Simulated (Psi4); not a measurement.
**As4 (arsenic tetramer): a chain of runs**

Wanted: a geometry optimisation (singlet As4, PBE0/def2-SVPD), then a single-point energy (doublet [As4]+, UPBE0/def2-SVPD), then a geometry optimisation (doublet [As4]+, UPBE0/def2-SVPD), then a single-point energy (doublet [As4]−, UPBE0/def2-SVPD), then a structure relaxation (doublet [As4]−, UPBE0/def2-SVPD), then a structure relaxation (doublet [As4]−, UPBE0/def2-SVPD), then a geometry optimisation (doublet [As4]−, UPBE0/def2-SVPD) of As4. 

Program for the calculation: Psi4 1.11.

## 1. The structure to begin with

As4: 4 atoms, total charge 0, spin state singlet. SMILES: `[As]12[As]3[As]1[As]23`. The coordinates come from a PBE0-D4/def2-TZVP relaxation. The run starts from this shape.

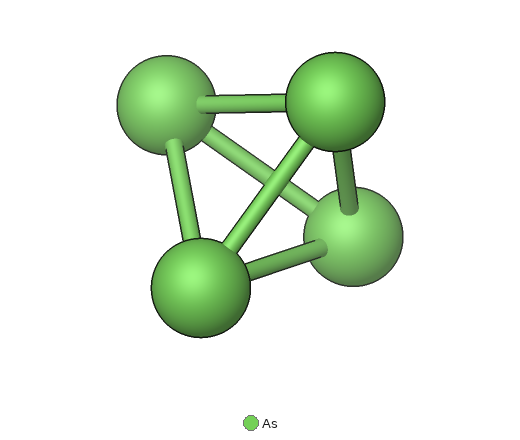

The structure, seen from a chosen angle (arsenic green).

## 2. A geometry optimisation at PBE0/def2-SVPD (density fitting) (run 1)

Contents of run.py:

```python
import psi4

psi4.set_memory('1600 MB')
psi4.set_num_threads(1)
psi4.core.set_output_file('psi4.out', False)

mol = psi4.geometry("""
0 1
As     0.408230    -1.037610     0.980150
As    -0.244980     1.281220     0.708840
As    -1.243230    -0.430680    -0.687660
As     1.079970     0.187070    -1.001320
symmetry c1
""")

psi4.set_options({
    'basis': 'def2-SVPD',
    'reference': 'rks',
})

energy_value, wavefunction = psi4.optimize("pbe0", molecule=mol, return_wfn=True)
print(f'total energy {energy_value:.8f} hartree = {energy_value * 27.211386:.5f} eV')
print(mol.to_string(dtype='xyz', units='Angstrom'))
for k, v in sorted(psi4.core.scalar_variables().items()):
    print(f'{k:45s} {v:18.10f}')
```

Command:

```console
$ python run.py
```

psi4.out:

```text
[...]
  Running in c1 symmetry.
[...]
  Nuclear repulsion = 1426.237513959677926
[...]
  Multiplicity = 1
[...]
  Nalpha       = 66
  Nbeta        = 66
[...]
    Number of basis functions: 152
[...]
   @DF-RKS iter   1: -8937.93648308253614   -9.12470e+00   2.88108e-02 ADIIS/DIIS
[...]
   @DF-RKS iter   6: -8941.43985584486109   -2.00089e-11   3.99135e-09 DIIS
[...]
    Orbital Energies [Eh]
    ---------------------
    Doubly Occupied:
       1A   -426.197062     2A   -426.197051     3A   -426.197049
       4A   -426.197047     5A    -53.973891     6A    -53.973884
       7A    -53.973882     8A    -53.973880     9A    -48.234812
      10A    -48.234784    11A    -48.234782    12A    -48.234780
      13A    -48.234382    14A    -48.234381    15A    -48.234381
      16A    -48.234363    17A    -48.234362    18A    -48.234361
      19A    -48.234341    20A    -48.234340    21A     -7.078365
      22A     -7.078328    23A     -7.078327    24A     -7.078325
      25A     -5.121428    26A     -5.121188    27A     -5.121183
      28A     -5.121181    29A     -5.118675    30A     -5.118673
      31A     -5.118662    32A     -5.118655    33A     -5.118653
      34A     -5.118588    35A     -5.118579    36A     -5.118573
[...]
  @DF-RKS Final Energy: -8941.43985584486109
   => Energetics <=
    Nuclear Repulsion Energy =           1420.2636318714874051
    One-Electron Energy =              -15294.7826651018767734
    Two-Electron Energy =                5183.0033766552278394
    DFT Exchange-Correlation Energy =    -249.9241992696987893
    Empirical Dispersion Energy =           0.0000000000000000
    VV10 Nonlocal Energy =                  0.0000000000000000
    Total Energy =                      -8941.4398558448610856
[...]
 Multipole Moments:
 ------------------------------------------------------------------------------------
     Multipole            Electronic (a.u.)      Nuclear  (a.u.)        Total (a.u.)
 ------------------------------------------------------------------------------------
 L = 1.  Multiply by 2.5417464519 to convert [e a0] to [Debye]
 Dipole X            :          0.0000047            0.0000000            0.0000047
 Dipole Y            :          0.0000265            0.0000000            0.0000265
 Dipole Z            :         -0.0000166           -0.0000000           -0.0000166
 Magnitude           :                                                    0.0000316
[...]
  -Total Gradient:
     Atom            X                  Y                   Z
    ------   -----------------  -----------------  -----------------
       1       -0.000022960213     0.000042231129     0.000045817541
       2       -0.000017370457    -0.000010355402    -0.000026606267
       3        0.000023509709    -0.000056751708    -0.000024949427
       4        0.000015335906     0.000059270717    -0.000074770389
[...]
    Final optimized geometry and variables:
    Molecular point group: c1
    Full point group: C1
    Geometry (in Angstrom), charge = 0, multiplicity = 1:
    AS           0.409891906285    -1.041978172721     0.984363642070
    AS          -0.245892298366     1.286575302617     0.711812177415
    AS          -1.248437688130    -0.432550979352    -0.690616539023
    AS           1.084438080211     0.187953849456    -1.005559280463
[...]
```

On the terminal:

```text
Some dependencies such as QCElemental have not yet finished migration to pydantic v2. If issues are encountered please downgrade pydantic or upgrade QCElemental as appropriate
	Energy has increased in a minimization.
	Energy ratio indicates iffy step.
	Intrafrag trust radius decreased to   0.25.
Optimizer: Optimization complete!
total energy -8941.43985584 hartree = -243308.97131 eV
4
0 1 As4
As                    0.409891906285    -1.041978172721     0.984363642070
As                   -0.245892298366     1.286575302617     0.711812177415
As                   -1.248437688130    -0.432550979352    -0.690616539023
As                    1.084438080211     0.187953849456    -1.005559280463

CURRENT ENERGY                                  -8941.4398558449
CURRENT REFERENCE ENERGY                        -8941.4398558449
DD SOLVATION ENERGY                                 0.0000000000
DFT FUNCTIONAL TOTAL ENERGY                     -8941.4398558449
DFT TOTAL ENERGY                                -8941.4398558449
DFT VV10 ENERGY                                     0.0000000000
DFT XC ENERGY                                    -249.9241992697
GRID ELECTRONS ALPHA                               65.9999970679
GRID ELECTRONS BETA                                65.9999970679
GRID ELECTRONS TOTAL                              131.9999941357
NUCLEAR REPULSION ENERGY                         1420.2636318715
ONE-ELECTRON ENERGY                            -15294.7826651019
OPTIMIZATION ITERATIONS                             3.0000000000
PCM POLARIZATION ENERGY                             0.0000000000
PE ENERGY                                           0.0000000000
SCF ITERATION ENERGY                            -8941.4398558449
SCF ITERATIONS                                      6.0000000000
SCF TOTAL ENERGY                                -8941.4398558449
TWO-ELECTRON ENERGY                              5183.0033766552
XC GRID RADIAL POINTS                              75.0000000000
XC GRID SPHERICAL POINTS                          302.0000000000
XC GRID TOTAL POINTS                            84931.0000000000
```

Run time: 27 s. Hardware: 1 thread of Intel Xeon 6975P-C (Granite Rapids), shared host; peak memory 0.83 GiB.

Steps, from the record of the run:

```csv
step,energy from the first frame kept (eV),largest force (eV/Å)
0,0.0000,0.2430
1,-0.0027,0.0241
2,-0.0024,0.0050
```

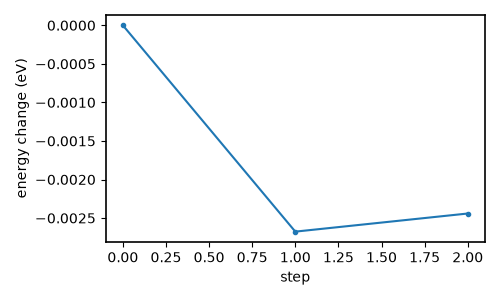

Energy along the run.

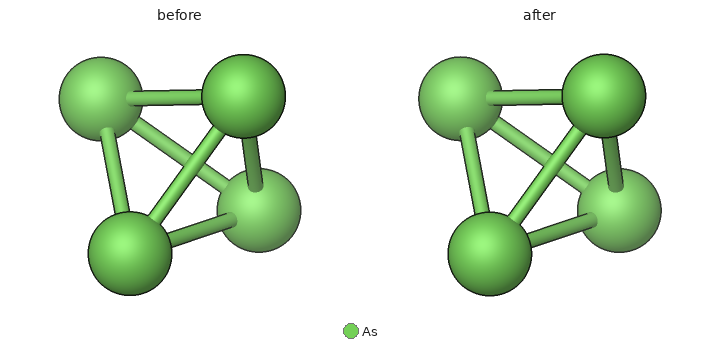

Before and after, at one scale.

After the run. Bond lengths: As1–As2 2.434 Å, As1–As3 2.435 Å, As2–As3 2.435 Å, As1–As4 2.435 Å, As2–As4 2.434 Å, As3–As4 2.434 Å. Some angles: As1–As2–As3 60.0°, As1–As2–As4 60.0°, As3–As2–As4 60.0°, As2–As1–As3 60.0°, As2–As1–As4 60.0°, As3–As1–As4 60.0°, As1–As3–As2 60.0°, As1–As3–As4 60.0°, As2–As3–As4 60.0°, As1–As4–As2 60.0°.

## 3. The doublet cation: a single-point energy at UPBE0/def2-SVPD (density fitting) (run 2)

Contents of calc.dat:

```
memory 1600 MB

molecule molecule1 {
  1 2
  As     0.409889    -1.041978     0.984366
  As    -0.245895     1.286575     0.711815
  As    -1.248440    -0.432551    -0.690614
  As     1.084436     0.187954    -1.005557
  units angstrom
  symmetry c1
}

set {
  reference uks
}

energy('pbe0/def2-SVPD')
```

Command:

```console
$ psi4 -i calc.dat -o calc.out -n 1
```

calc.out:

```text
[...]
  Running in c1 symmetry.
[...]
  Nuclear repulsion = 1420.263655043720519
[...]
  Multiplicity = 2
[...]
  Nalpha       = 66
  Nbeta        = 65
[...]
    Number of basis functions: 152
[...]
   @DF-UKS iter   1: -8937.82219599173004   -9.05499e+00   2.85116e-02 DIIS/ADIIS
[...]
   @DF-UKS iter   9: -8941.11362490185638   -1.91045e-07   7.97341e-07 DIIS
[...]
   @S^2 Observed:                7.560569772E-01
[...]
    Orbital Energies [Eh]
    ---------------------
    Alpha Occupied:
       1A   -426.414557     2A   -426.414540     3A   -426.414513
       4A   -426.414490     5A    -54.191027     6A    -54.191010
       7A    -54.190985     8A    -54.190964     9A    -48.452631
      10A    -48.452614    11A    -48.452584    12A    -48.452557
      13A    -48.451552    14A    -48.451528    15A    -48.451503
      16A    -48.451480    17A    -48.451033    18A    -48.451011
      19A    -48.450986    20A    -48.450957    21A     -7.295874
      22A     -7.295843    23A     -7.295823    24A     -7.295803
      25A     -5.339415    26A     -5.339409    27A     -5.339328
      28A     -5.339318    29A     -5.337361    30A     -5.337139
      31A     -5.337118    32A     -5.337086    33A     -5.334299
      34A     -5.334269    35A     -5.334247    36A     -5.334195
[...]
  @DF-UKS Final Energy: -8941.11362490185638
   => Energetics <=
    Nuclear Repulsion Energy =           1420.2636550437205187
    One-Electron Energy =              -15266.2906256517944712
    Two-Electron Energy =                5154.6347214585630354
    DFT Exchange-Correlation Energy =    -249.7213757523460060
    Empirical Dispersion Energy =           0.0000000000000000
    VV10 Nonlocal Energy =                  0.0000000000000000
    Total Energy =                      -8941.1136249018563831
[...]
 Multipole Moments:
 ------------------------------------------------------------------------------------
     Multipole            Electronic (a.u.)      Nuclear  (a.u.)        Total (a.u.)
 ------------------------------------------------------------------------------------
 L = 1.  Multiply by 2.5417464519 to convert [e a0] to [Debye]
 Dipole X            :         -0.0008231            0.0000000           -0.0008231
 Dipole Y            :         -0.0007225           -0.0000000           -0.0007225
 Dipole Z            :          0.0001105            0.0000000            0.0001105
 Magnitude           :                                                    0.0011008
[...]
```

Run time: 8.7 s. Hardware: 1 thread of Intel Xeon 6975P-C (Granite Rapids), shared host; peak memory 0.73 GiB.

## 4. The doublet cation: a geometry optimisation at UPBE0/def2-SVPD (density fitting) (run 3)

Contents of calc.in:

```
memory 1600 mb

molecule {
  1 2
  As     0.77457795    -1.96905305     1.86018215
  As    -0.46467421     2.43127439     1.34513540
  As    -2.35920968    -0.81740292    -1.30507132
  As     2.04928704     0.35518158    -1.90022733
  units au
  symmetry c1
}

set basis def2-SVPD
set reference uks
set geom_maxiter 50

opt('pbe0')
```

Command:

```console
$ psi4 -i calc.in -o calc.out -n 1
```

calc.out:

```text
[...]
  Running in c1 symmetry.
[...]
  Nuclear repulsion = 1420.263655729912671
[...]
  Multiplicity = 2
[...]
  Nalpha       = 66
  Nbeta        = 65
[...]
    Number of basis functions: 152
[...]
   @DF-UKS iter   1: -8937.82219937522677   -9.05499e+00   2.85115e-02 DIIS/ADIIS
[...]
   @DF-UKS iter   8: -8941.12924867344736   -1.81899e-12   7.30232e-09 DIIS
[...]
   @S^2 Observed:                7.602791361E-01
[...]
    Orbital Energies [Eh]
    ---------------------
    Alpha Occupied:
       1A   -426.413521     2A   -426.413517     3A   -426.413517
       4A   -426.413506     5A    -54.189745     6A    -54.189742
       7A    -54.189742     8A    -54.189736     9A    -48.451275
      10A    -48.451274    11A    -48.451273    12A    -48.451272
      13A    -48.450264    14A    -48.450256    15A    -48.450242
      16A    -48.450241    17A    -48.449921    18A    -48.449902
      19A    -48.449902    20A    -48.449868    21A     -7.294341
      22A     -7.294310    23A     -7.294310    24A     -7.294291
      25A     -5.337558    26A     -5.337556    27A     -5.337520
      28A     -5.337520    29A     -5.335455    30A     -5.335296
      31A     -5.335296    32A     -5.335165    33A     -5.333441
      34A     -5.333373    35A     -5.333373    36A     -5.333306
[...]
  @DF-UKS Final Energy: -8941.12924867344736
   => Energetics <=
    Nuclear Repulsion Energy =           1397.9528772972842035
    One-Electron Energy =              -15221.9536572459110175
    Two-Electron Energy =                5132.5671760857121626
    DFT Exchange-Correlation Energy =    -249.6956448105312063
    Empirical Dispersion Energy =           0.0000000000000000
    VV10 Nonlocal Energy =                  0.0000000000000000
    Total Energy =                      -8941.1292486734473641
[...]
 Multipole Moments:
 ------------------------------------------------------------------------------------
     Multipole            Electronic (a.u.)      Nuclear  (a.u.)        Total (a.u.)
 ------------------------------------------------------------------------------------
 L = 1.  Multiply by 2.5417464519 to convert [e a0] to [Debye]
 Dipole X            :          0.0000019            0.0000000            0.0000019
 Dipole Y            :          0.0000012           -0.0000000            0.0000012
 Dipole Z            :         -0.0000015            0.0000000           -0.0000015
 Magnitude           :                                                    0.0000027
[...]
  -Total Gradient:
     Atom            X                  Y                   Z
    ------   -----------------  -----------------  -----------------
       1        0.000027780871     0.000040528340    -0.000074937762
       2       -0.000047617482    -0.000071343476    -0.000034066161
       3        0.000038168940     0.000076442011     0.000035019266
       4       -0.000018261095    -0.000045657842     0.000073977339
[...]
    Final optimized geometry and variables:
    Molecular point group: c1
    Full point group: C1
    Geometry (in Bohr), charge = 1, multiplicity = 2:
    AS           0.551124802460    -1.966693075943     2.017146407762
    AS          -0.215805989800     2.467017540513     1.451803978829
    AS          -2.265913441438    -1.048668608742    -1.416476040935
    AS           1.930594628778     0.548344144172    -2.052474345655
    Psi4 run time: 0:01:19.40
[...]
```

The script printed:

```text
Optimizer: Optimization complete!
```

Wall time 80 s (1 thread of Intel Xeon 6975P-C (Granite Rapids), shared host); peak memory 0.83 GiB.

Step by step:

```csv
step,energy from the first frame kept (eV),largest force (eV/Å)
0,0.0000,1.6810
1,-0.3304,0.6925
2,-0.4184,0.2015
3,-0.4247,0.0644
4,-0.4251,0.0183
5,-0.4251,0.0047
```

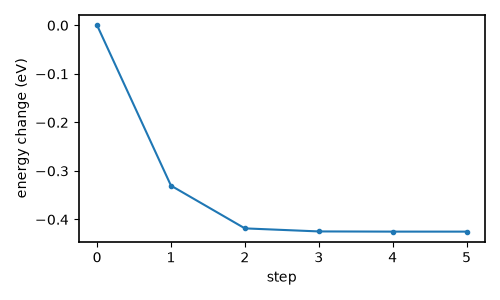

Energy along the run.

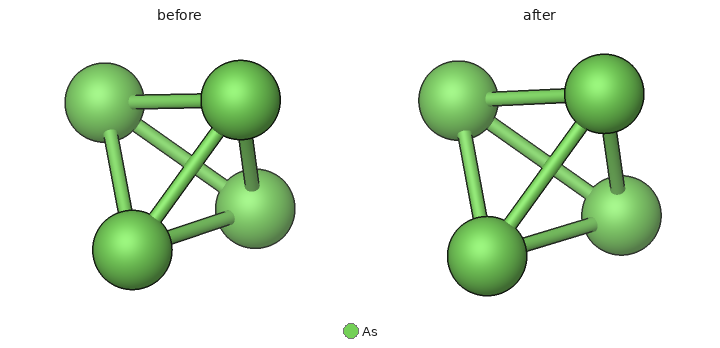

Before and after, at one scale.

After the run. Bond lengths: As1–As2 2.400 Å, As1–As3 2.400 Å, As2–As4 2.400 Å, As3–As4 2.400 Å. Angles: As1–As2–As4 66.6°, As2–As1–As3 66.6°, As1–As3–As4 66.6°, As2–As4–As3 66.6°.

## 5. The doublet anion: a single-point energy at UPBE0/def2-SVPD (density fitting) (run 4)

Contents of as4.xyz:

```xyz
4
As4
As     0.409889    -1.041978     0.984366
As    -0.245895     1.286575     0.711815
As    -1.248440    -0.432551    -0.690614
As     1.084436     0.187954    -1.005557
```

Contents of run.py:

```python
import psi4

psi4.set_memory('1600 MB')
psi4.set_num_threads(1)
psi4.set_output_file('as4.out', False)

with open('as4.xyz') as f:
    atoms = ''.join(f.readlines()[2:])
molecule = psi4.geometry('-1 2\n' + atoms + 'symmetry c1')

psi4.set_options({
    'basis': 'def2-SVPD',
    'reference': 'uks',
})

E = psi4.energy("PBE0")
print(f'PBE0 energy: {E:.10f} Eh')
for k, v in sorted(psi4.core.scalar_variables().items()):
    print(f'{k:45s} {v:18.10f}')
```

Command:

```console
$ python run.py
```

as4.out:

```text
[...]
  Running in c1 symmetry.
[...]
  Nuclear repulsion = 1420.263655043720519
[...]
  Multiplicity = 2
[...]
  Nalpha       = 67
  Nbeta        = 66
[...]
    Number of basis functions: 152
[...]
   @DF-UKS iter   1: -8937.63707892662023   -8.86987e+00   2.91610e-02 DIIS/ADIIS
[...]
   @DF-UKS iter  28: -8941.41746408072686   -5.10179e-07   9.76437e-07 DIIS
[...]
   @S^2 Observed:                7.599296908E-01
[...]
    Orbital Energies [Eh]
    ---------------------
    Alpha Occupied:
       1A   -426.008542     2A   -425.997818     3A   -425.997725
       4A   -425.994096     5A    -53.785509     6A    -53.774903
       7A    -53.774800     8A    -53.771316     9A    -48.046533
      10A    -48.046116    11A    -48.045893    12A    -48.036049
      13A    -48.035945    14A    -48.035732    15A    -48.035632
      16A    -48.035091    17A    -48.034987    18A    -48.032521
      19A    -48.032186    20A    -48.031433    21A     -6.890080
      22A     -6.879887    23A     -6.879783    24A     -6.876436
      25A     -4.933458    26A     -4.930850    27A     -4.929814
      28A     -4.923686    29A     -4.923537    30A     -4.921420
      31A     -4.921313    32A     -4.920392    33A     -4.918630
      34A     -4.918502    35A     -4.918203    36A     -4.914827
[...]
  @DF-UKS Final Energy: -8941.41746408072686
   => Energetics <=
    Nuclear Repulsion Energy =           1420.2636550437205187
    One-Electron Energy =              -15320.5151629340598447
    Two-Electron Energy =                5208.9498149802948319
    DFT Exchange-Correlation Energy =    -250.1157711706839848
    Empirical Dispersion Energy =           0.0000000000000000
    VV10 Nonlocal Energy =                  0.0000000000000000
    Total Energy =                      -8941.4174640807286778
[...]
 Multipole Moments:
 ------------------------------------------------------------------------------------
     Multipole            Electronic (a.u.)      Nuclear  (a.u.)        Total (a.u.)
 ------------------------------------------------------------------------------------
 L = 1.  Multiply by 2.5417464519 to convert [e a0] to [Debye]
 Dipole X            :         -0.0298297            0.0000000           -0.0298297
 Dipole Y            :          0.1180878           -0.0000000            0.1180878
 Dipole Z            :          0.0274577            0.0000000            0.0274577
 Magnitude           :                                                    0.1248538
[...]
```

Standard output:

```text
PBE0 energy: -8941.4174640807 Eh
CURRENT ENERGY                                  -8941.4174640807
CURRENT REFERENCE ENERGY                        -8941.4174640807
DD SOLVATION ENERGY                                 0.0000000000
DFT FUNCTIONAL TOTAL ENERGY                     -8941.4174640807
DFT TOTAL ENERGY                                -8941.4174640807
DFT VV10 ENERGY                                     0.0000000000
DFT XC ENERGY                                    -250.1157711707
GRID ELECTRONS ALPHA                               66.9999977751
GRID ELECTRONS BETA                                65.9999975390
GRID ELECTRONS TOTAL                              132.9999953141
NUCLEAR REPULSION ENERGY                         1420.2636550437
ONE-ELECTRON ENERGY                            -15320.5151629341
PCM POLARIZATION ENERGY                             0.0000000000
PE ENERGY                                           0.0000000000
SCF ITERATION ENERGY                            -8941.4174640807
SCF ITERATIONS                                     28.0000000000
SCF TOTAL ENERGY                                -8941.4174640807
TWO-ELECTRON ENERGY                              5208.9498149803
XC GRID RADIAL POINTS                              75.0000000000
XC GRID SPHERICAL POINTS                          302.0000000000
XC GRID TOTAL POINTS                            84928.0000000000
```

It took 21 s on 1 thread of Intel Xeon 6975P-C (Granite Rapids), shared host; peak memory 0.73 GiB.

(Continued in part 2 of 2.)
